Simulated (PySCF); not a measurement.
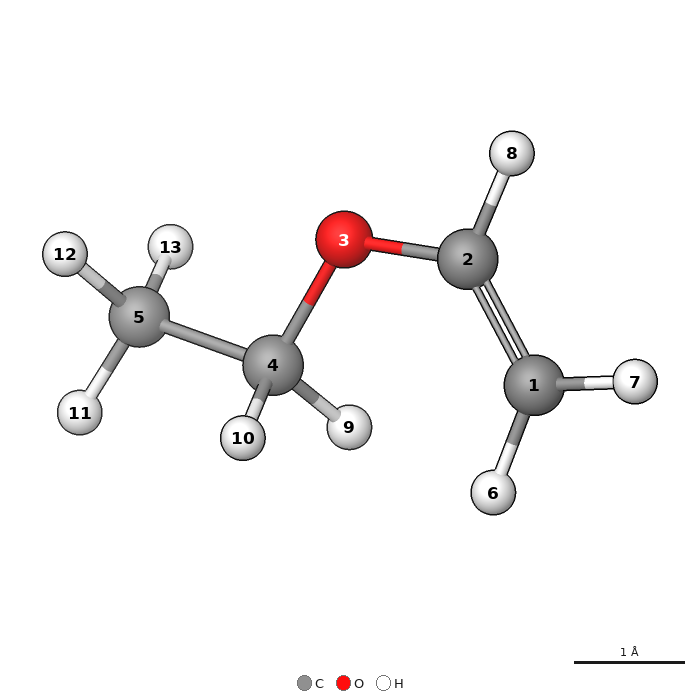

Computed geometry: PBE0-D3(BJ)/def2-SVP optimisation. No frequency run is at hand to confirm it as a minimum.

Question: What is the geometry at C5?

Answer: C5 has 4 neighbours (C4 at 1.51, H11 at 1.10, H12 at 1.10, H13 at 1.10 Å); the arrangement is tetrahedral.

Question: What is the geometry at C2?

Answer: C2 has 3 neighbours (C1 at 1.34, O3 at 1.34, H8 at 1.09 Å); the arrangement is trigonal planar.

Question: What is the geometry at O3?

Answer: O3 has 2 neighbours (C2 at 1.34, C4 at 1.41 Å); the arrangement is bent.

Question: Describe the coordination of atom 4.

Answer: C4 has 4 neighbours (O3 at 1.41, C5 at 1.51, H9 at 1.11, H10 at 1.11 Å); the arrangement is tetrahedral.

Question: What is the dihedral angle C1–C2–O3–C4?

Answer: 0° in size, that is syn (eclipsed).

Timing: the PBE0-D3(BJ)/def2-SVP geometry optimisation behind this (13 atoms in its input) took 42 s of wall time on one thread of Arm Neoverse N1, with a peak memory of 0.44 GiB. The host was shared with other jobs, which can slow a run.
